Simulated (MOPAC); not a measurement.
**CH$_{5}$FGa$_{2}$: geometry relaxation**

- system: CH$_{5}$FGa$_{2}$, multiplicity 3
- method: PM6-D3H4X, unrestricted, dispersion D3H4X, COSMO solvent (MOPAC 23.2.5)

The geometry comes from this level: GFN2-xTB.

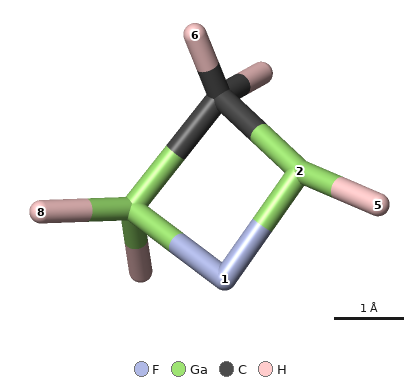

The starting structure (stick view, seen at a tilt; atoms are numbered from 1 in the order of the input). Sticks mark near contacts. Bond lengths as drawn: C–Ga 2.03 to 2.09 Å, C–H 1.10 Å, F–Ga 1.91 to 2.17 Å and Ga–H 1.56 to 1.57 Å.

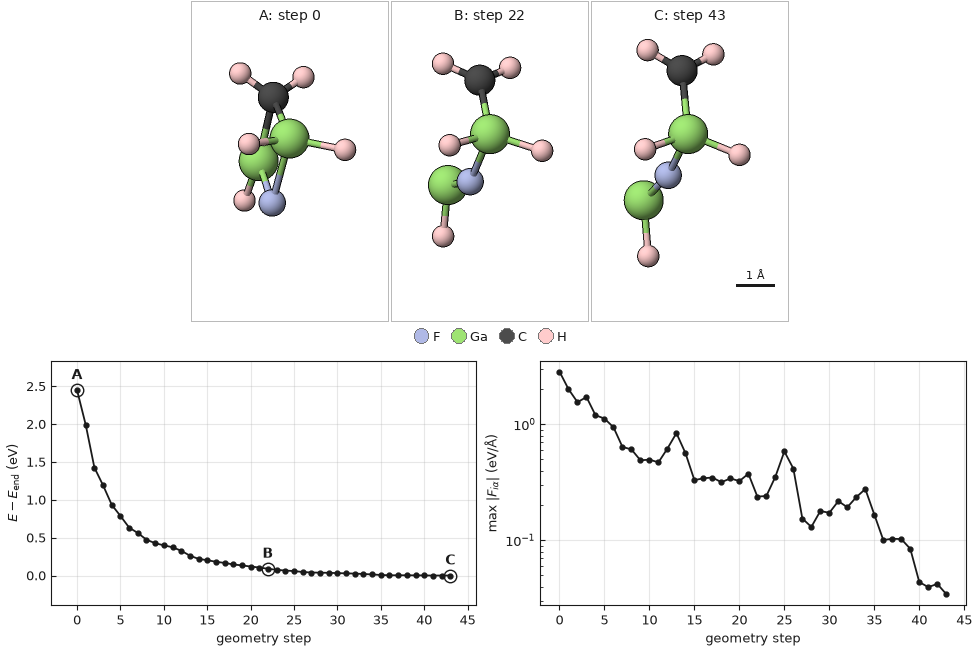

Frames of the relaxation (ball-and-stick view, seen at an oblique angle) above the curves, on which the letters mark them (steps are counted from 0).

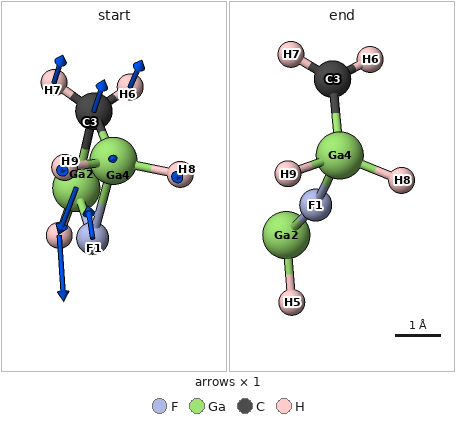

Before (left) and after (right) the relaxation, at one scale (ball-and-stick view, seen at an oblique angle). The blue arrows give the displacements, at true length. Over 43 geometry steps the energy falls by 2.449 eV. Largest force component: 2.8 eV/Å at the start, 0.034 eV/Å at the end. The largest move after the best rigid fit is that of H5, 1.54 Å. Largest moves by element: H 1.54 Å, Ga 1.29 Å, C 0.98 Å, F 0.94 Å. Among the contacts that change: Ga2–C3 2.029 → 4.280 Å, C3–Ga4 2.090 → 1.936 Å, F1–Ga4 2.167 → 2.028 Å, F1–Ga2 1.915 → 1.816 Å. Bonds break: Ga2–C3 (2.03 → 4.28 Å). Among the angles that change: Ga2–F1–Ga4 91.0° → 167.9°, F1–Ga2–H5 101.7° → 114.6°, F1–Ga4–C3 85.1° → 95.1°. (Atoms are counted from 1 in the order of the input.)

The input that produced these results follows, with the program's output.

## Input file (job.py)
```python
from ase.calculators.mopac import MOPAC
from ase.optimize import BFGS
from ase.io import read

atoms = read("mol.xyz")
calc = MOPAC(label="job", method="PM6-D3H4X", task="1SCF GRADIENTS EPS=5 RSOLV=1.3 AUX(PRECISION=6) THREADS=1 UHF TRIPLET")
atoms.calc = calc
opt = BFGS(atoms, trajectory="opt.traj")
done = opt.run(fmax=0.05, steps=80)
print("converged:", done)
e = atoms.get_potential_energy()
print(f"heat of formation: {e:.6f} eV")
print("forces (eV/A):")
for sym, f in zip(atoms.get_chemical_symbols(), atoms.get_forces()):
    print(f"{sym:2s} {f[0]:10.5f} {f[1]:10.5f} {f[2]:10.5f}")
print("dipole (e A):", atoms.get_dipole_moment().round(4))
print("heat of formation (kcal/mol): %.4f" % (calc.get_final_heat_of_formation() / 0.0433641153))
print("final positions (A):")
for atom in atoms:
    print(f"{atom.symbol:2s} {atom.x:11.6f} {atom.y:11.6f} {atom.z:11.6f}")
```

## File mol.xyz
```
9

F     -1.547830     0.095370    -0.788180
Ga     0.054390     1.071350    -1.170110
C      1.112450     0.172250     0.308770
Ga    -0.562850    -0.965430     0.823870
H     -0.399030     1.971070    -2.380560
H      1.984330    -0.332120    -0.122790
H      1.476600     0.931190     1.010220
H     -0.671230    -2.428020     0.291440
H     -1.446840    -0.515650     2.027330
```

Launched with:
```bash
export ASE_MOPAC_COMMAND="mopac PREFIX.mop > /dev/null 2>&1"
python job.py
```

## Log
```
Step          Energy          fmax
BFGS:    0         2.385374        4.109774
BFGS:    1         1.927975        2.683069
BFGS:    2         1.362285        2.012277
BFGS:    3         1.128185        2.177548
BFGS:    4         0.870658        1.674210
BFGS:    5         0.724014        1.471366
BFGS:    6         0.570633        1.352550
BFGS:    7         0.498675        0.991667
BFGS:    8         0.410577        0.766383
BFGS:    9         0.363448        0.617088
BFGS:   10         0.336149        0.654478
BFGS:   11         0.310450        0.619697
BFGS:   12         0.264412        0.647328
BFGS:   13         0.199829        0.889895
BFGS:   14         0.156430        0.598055
BFGS:   15         0.139707        0.363656
BFGS:   16         0.118522        0.362247
BFGS:   17         0.103544        0.415066
BFGS:   18         0.083414        0.355338
BFGS:   19         0.070554        0.367882
BFGS:   20         0.056069        0.338278
BFGS:   21         0.042445        0.398548
BFGS:   22         0.026086        0.310625
BFGS:   23         0.012271        0.323475
BFGS:   24         0.002744        0.392210
BFGS:   25        -0.004075        0.616186
BFGS:   26        -0.016568        0.437756
BFGS:   27        -0.023143        0.157471
BFGS:   28        -0.025407        0.139425
BFGS:   29        -0.027293        0.188425
BFGS:   30        -0.031125        0.233199
BFGS:   31        -0.034497        0.292029
BFGS:   32        -0.037413        0.255862
BFGS:   33        -0.042796        0.264479
BFGS:   34        -0.048769        0.292693
BFGS:   35        -0.055872        0.173828
BFGS:   36        -0.060056        0.123283
BFGS:   37        -0.059826        0.142239
BFGS:   38        -0.059878        0.134494
BFGS:   39        -0.060870        0.113172
BFGS:   40        -0.061906        0.052680
BFGS:   41        -0.063490        0.054292
BFGS:   42        -0.062959        0.057543
BFGS:   43        -0.063141        0.046633
converged: True
heat of formation: -0.063141 eV
forces (eV/A):
F     0.01030    0.01539   -0.00594
Ga   -0.00122   -0.03445    0.03141
C    -0.02998   -0.02357    0.01109
Ga    0.01466    0.00584    0.00087
H    -0.01186    0.01235   -0.02221
H     0.01214   -0.00449   -0.01585
H    -0.00260    0.02055    0.00667
H    -0.00165    0.01784    0.00217
H     0.01021   -0.00946   -0.00821
dipole (e A): [-0.1545  0.9161 -1.0135]
heat of formation (kcal/mol): -1.4561
final positions (A):
F    -0.640555    0.441967   -0.793392
Ga   -0.560105    1.788792   -2.008450
C     1.443142   -0.393980    1.080514
Ga   -0.407960   -0.852556    0.749830
H    -1.725417    1.837835   -2.970311
H     2.245280   -0.917211    0.582739
H     1.711620    0.388795    1.773244
H    -0.648092   -2.088016   -0.052160
H    -1.417923   -0.205616    1.637976
```

## Trajectory as extended XYZ (Å, eV, eV/Å), 12 of the 44 frames kept, from step=0 to step=43
```
9
Properties=species:S:1:pos:R:3:forces:R:3 step=0 energy=2.38537
F    -1.5478    0.0954   -0.7882    1.0349  -0.4112   0.9046
Ga    0.0544    1.0714   -1.1701   -2.5176   1.5600  -2.8493
C     1.1124    0.1722    0.3088    1.6942  -1.6795   2.6324
Ga   -0.5628   -0.9654    0.8239   -1.6663  -0.5693  -0.1450
H    -0.3990    1.9711   -2.3806    0.0941   0.0477  -0.0156
H     1.9843   -0.3321   -0.1228    0.1035  -0.4606  -0.1861
H     1.4766    0.9312    1.0102   -0.1719   0.2221   0.4267
H    -0.6712   -2.4280    0.2914    0.4535   1.2815   0.1978
H    -1.4468   -0.5157    2.0273    0.9757   0.0095  -0.9655
9
Properties=species:S:1:pos:R:3:forces:R:3 step=4 energy=0.87066
F    -1.4176    0.0426   -0.6736   -0.1565   0.0890  -0.1769
Ga   -0.1880    1.1839   -1.3990    0.3094   0.3008  -0.1479
C     1.1969   -0.0671    0.6132    0.3396   0.5434  -0.4515
Ga   -0.5712   -0.9489    0.8001    1.2004  -0.4801   1.0637
H    -0.4327    2.0723   -2.5107   -0.4584   0.7827  -1.1056
H     1.9720   -0.3953   -0.1261   -0.5880  -0.1466   0.8021
H     1.4387    0.9303    1.0628   -0.2587  -0.9732   0.0614
H    -0.6284   -2.3248    0.2864   -0.0617  -0.3914  -0.3205
H    -1.3697   -0.4929    1.9469   -0.3261   0.2755   0.2751
9
Properties=species:S:1:pos:R:3:forces:R:3 step=8 energy=0.41058
F    -1.3225    0.0508   -0.6434    0.6082   0.4174  -0.2079
Ga   -0.2879    1.2921   -1.5534   -0.1883   0.1431  -0.2087
C     1.2475   -0.1237    0.6984   -0.5323  -0.1449  -0.0830
Ga   -0.4492   -1.0302    0.9434   -0.4169  -0.0550  -0.1223
H    -0.5357    2.2284   -2.7358   -0.3203  -0.2321   0.1022
H     1.9319   -0.4762   -0.0357    0.5299  -0.2503  -0.1209
H     1.4044    0.8323    1.1381    0.2915   0.3286   0.4019
H    -0.6129   -2.3308    0.2399    0.0245  -0.1301   0.0968
H    -1.3755   -0.4428    1.9486    0.0037  -0.0768   0.1420
9
Properties=species:S:1:pos:R:3:forces:R:3 step=12 energy=0.26441
F    -1.1742    0.1310   -0.6720   -0.1334  -0.2219   0.1580
Ga   -0.3281    1.3847   -1.6578    0.5872   0.2575   0.0691
C     1.2131   -0.1505    0.7119    0.6191   0.1647   0.0928
Ga   -0.4742   -1.0599    0.9645   -0.1157   0.2577  -0.3416
H    -0.6724    2.2500   -2.8292   -0.4744  -0.0113  -0.2528
H     1.9812   -0.5410    0.0256   -0.3434   0.1622   0.3800
H     1.4403    0.7967    1.2265   -0.0796  -0.4916  -0.2057
H    -0.6057   -2.3645    0.2483   -0.0731   0.0488   0.1507
H    -1.3801   -0.4464    1.9822    0.0133  -0.1660  -0.0504
9
Properties=species:S:1:pos:R:3:forces:R:3 step=16 energy=0.11852
F    -1.0140    0.2016   -0.6907   -0.0478   0.1089  -0.1461
Ga   -0.2887    1.5180   -1.7507    0.0437   0.0385   0.0277
C     1.2448   -0.1935    0.7728   -0.2448  -0.1536   0.0615
Ga   -0.5125   -1.0150    0.8957    0.3432   0.0393   0.1092
H    -0.9127    2.2388   -2.9444   -0.1538  -0.2596   0.1900
H     2.0021   -0.5935    0.1341    0.2362  -0.1953  -0.1583
H     1.4755    0.7057    1.3018    0.0629   0.2432   0.2371
H    -0.6168   -2.3742    0.2903   -0.1329   0.1181  -0.1286
H    -1.3777   -0.4879    1.9911   -0.1066   0.0605  -0.1925
9
Properties=species:S:1:pos:R:3:forces:R:3 step=20 energy=0.05607
F    -0.9913    0.2439   -0.7322    0.1848   0.0331   0.0693
Ga   -0.2278    1.5670   -1.7500   -0.2384  -0.1082   0.0158
C     1.2663   -0.1952    0.7840    0.3244   0.0709   0.0644
Ga   -0.4813   -0.9923    0.8821   -0.1969  -0.0643  -0.0212
H    -1.0337    2.1405   -2.9049   -0.0015  -0.1139   0.1166
H     2.0379   -0.6306    0.1528   -0.0644   0.1349   0.1583
H     1.4982    0.7030    1.3524    0.0590  -0.1784  -0.1180
H    -0.6621   -2.3409    0.2784    0.0018   0.0308  -0.2133
H    -1.4064   -0.4953    1.9373   -0.0688   0.1951  -0.0720
9
Properties=species:S:1:pos:R:3:forces:R:3 step=23 energy=0.01227
F    -0.8298    0.3187   -0.7463   -0.0154  -0.2148   0.2414
Ga   -0.2820    1.6613   -1.8398    0.0029  -0.0633   0.0926
C     1.3276   -0.2597    0.8817   -0.1173   0.0615  -0.1277
Ga   -0.4669   -0.9781    0.8693   -0.0914  -0.0101  -0.0273
H    -1.2408    2.0605   -2.9320   -0.0710  -0.0048  -0.0493
H     2.0851   -0.6905    0.2389    0.0512   0.0717   0.1719
H     1.5450    0.6422    1.4403    0.1312  -0.1418  -0.0145
H    -0.6960   -2.3024    0.2165    0.0665   0.1339  -0.1594
H    -1.4423   -0.4521    1.8714    0.0432   0.1677  -0.1278
9
Properties=species:S:1:pos:R:3:forces:R:3 step=27 energy=-0.02314
F    -0.7309    0.3310   -0.7123   -0.1044  -0.0112  -0.0337
Ga   -0.3370    1.6846   -1.8567    0.0362  -0.0375   0.0795
C     1.3581   -0.2955    0.9330   -0.0959   0.0138  -0.0577
Ga   -0.4608   -0.9601    0.8499    0.0263   0.0746  -0.0696
H    -1.3859    1.9556   -2.9037   -0.0737   0.0138  -0.0720
H     2.1383   -0.7127    0.3183    0.0462  -0.1488  -0.0015
H     1.6096    0.5885    1.4950   -0.0236   0.0205   0.1543
H    -0.7177   -2.2298    0.1061    0.0979   0.0373  -0.0060
H    -1.4737   -0.3615    1.7703    0.0910   0.0374   0.0067
9
Properties=species:S:1:pos:R:3:forces:R:3 step=31 energy=-0.03450
F    -0.7591    0.3215   -0.7140   -0.0657   0.1828  -0.2180
Ga   -0.3505    1.6843   -1.8568   -0.1402  -0.0929   0.0093
C     1.3633   -0.2911    0.9304    0.0111  -0.0485   0.0586
Ga   -0.4557   -0.9426    0.8329   -0.0198   0.0023  -0.0052
H    -1.4067    1.9535   -2.9157    0.0700  -0.0199   0.0686
H     2.1433   -0.7502    0.3385    0.0141   0.0546   0.0844
H     1.6056    0.5719    1.5353    0.0664  -0.0696  -0.0270
H    -0.6891   -2.2125    0.0867    0.0363  -0.0137   0.0014
H    -1.4512   -0.3348    1.7628    0.0278   0.0049   0.0280
9
Properties=species:S:1:pos:R:3:forces:R:3 step=35 energy=-0.05587
F    -0.6863    0.3960   -0.7632   -0.0364  -0.0465   0.0257
Ga   -0.4823    1.7497   -1.9495   -0.0381   0.0507  -0.0747
C     1.4134   -0.3636    1.0326   -0.1670  -0.0215  -0.0430
Ga   -0.4386   -0.8932    0.7836    0.1482   0.0410   0.0126
H    -1.6076    1.8834   -2.9549    0.0273   0.0048   0.0150
H     2.2030   -0.8582    0.4861    0.0225   0.0395   0.0745
H     1.6655    0.4597    1.6845    0.0646  -0.0557  -0.0121
H    -0.6430   -2.1428   -0.0146   -0.0580   0.1053   0.0940
H    -1.4240   -0.2310    1.6954    0.0368  -0.1175  -0.0920
9
Properties=species:S:1:pos:R:3:forces:R:3 step=39 energy=-0.06087
F    -0.6600    0.4283   -0.7878    0.0254   0.0205  -0.0013
Ga   -0.5357    1.7822   -1.9922   -0.0547  -0.0552   0.0108
C     1.4298   -0.3942    1.0743    0.0846   0.0670  -0.0339
Ga   -0.4161   -0.8644    0.7601   -0.0130   0.0217  -0.0306
H    -1.6967    1.8444   -2.9628    0.0273   0.0228  -0.0014
H     2.2317   -0.8993    0.5573    0.0201  -0.0304   0.0089
H     1.6990    0.4062    1.7466    0.0033   0.0011   0.0379
H    -0.6388   -2.0979   -0.0455   -0.0491  -0.0225  -0.0018
H    -1.4132   -0.2053    1.6500   -0.0439  -0.0251   0.0114
9
Properties=species:S:1:pos:R:3:forces:R:3 step=43 energy=-0.06314
F    -0.6406    0.4420   -0.7934    0.0103   0.0154  -0.0059
Ga   -0.5601    1.7888   -2.0084   -0.0012  -0.0344   0.0314
C     1.4431   -0.3940    1.0805   -0.0300  -0.0236   0.0111
Ga   -0.4080   -0.8526    0.7498    0.0147   0.0058   0.0009
H    -1.7254    1.8378   -2.9703   -0.0119   0.0123  -0.0222
H     2.2453   -0.9172    0.5827    0.0121  -0.0045  -0.0159
H     1.7116    0.3888    1.7732   -0.0026   0.0205   0.0067
H    -0.6481   -2.0880   -0.0522   -0.0016   0.0178   0.0022
H    -1.4179   -0.2056    1.6380    0.0102  -0.0095  -0.0082
```

## Summary

- outcome: converged
- total energy: −28.637118 hartree
- dispersion energy: −0.001288 hartree
- heat of formation: −1.46 kcal/mol
- basis functions: 21
- largest force: 0.047 eV/Å
- ⟨S²⟩: 2.014
- dipole moment: 6.60 D
- hardware: 1 thread of Arm Neoverse N1, 16 GiB of memory available, shared host
- wall time: 3.3 s
- peak memory: 0.12 GiB

MOPAC's energies along a path are heats of formation.
